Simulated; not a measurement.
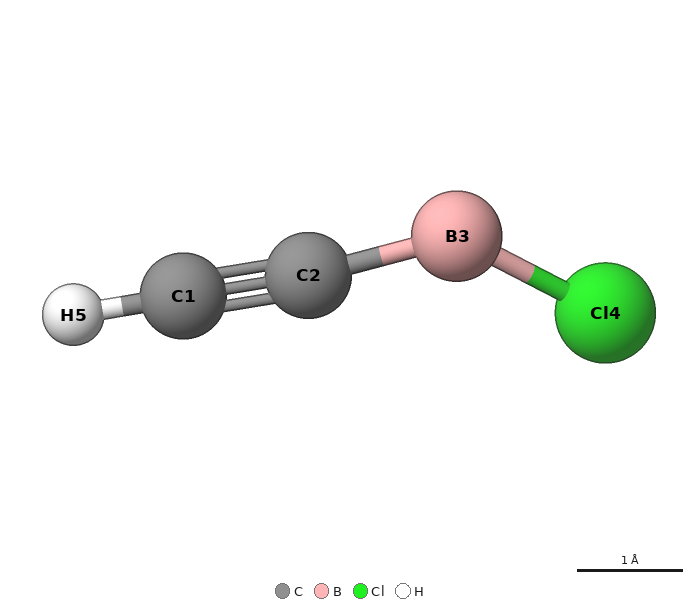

The species is neutral and a spin doublet. The computed structure is the end point of a PBE0-D4/def2-TZVP optimisation. No frequency run is at hand to confirm it as a minimum.

Give the bond lengths.

```csv
bond,length (Å),order
C1–C2,1.213,triple
C1–H5,1.066,single
C2–B3,1.471,single
B3–Cl4,1.708,single
```

The PBE0-D4/def2-TZVP relaxation behind this (5 atoms in its input) needed 30 s on 2 threads of Arm Neoverse V1. The host was shared with other jobs. The program was a development build.
